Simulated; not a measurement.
# ZnGaAsSe: zone-centre modes as displacements

ZnGaAsSe in the orthorhombic space group Pmm2; a = 3.997 Å, b = 4.033 Å and c = 11.253 Å. The arrows show how the atoms move in two of the vibrations at the zone centre; half a period later all arrows turn round. Modes computed with PBEsol by linear response (a plane-wave cutoff of 420 eV and 8 × 8 × 4 k-points), at the computed lattice constants.

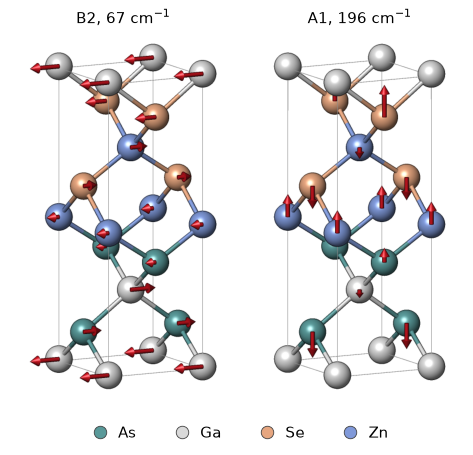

The B2 mode at 67 cm⁻¹: Ga has 48 % of the kinetic energy. The A1 mode at 196 cm⁻¹: Se has 52 % of the kinetic energy.

This is a hypothetical crystal: its structure was drawn up for calculations, not measured.

Run time: 13 min on 4 threads of Arm Neoverse V1, shared host (DFPT phonons, PBEsol, ZnGaAsSe, 8 atoms, k-mesh 8×8×4, cutoff 420 eV).
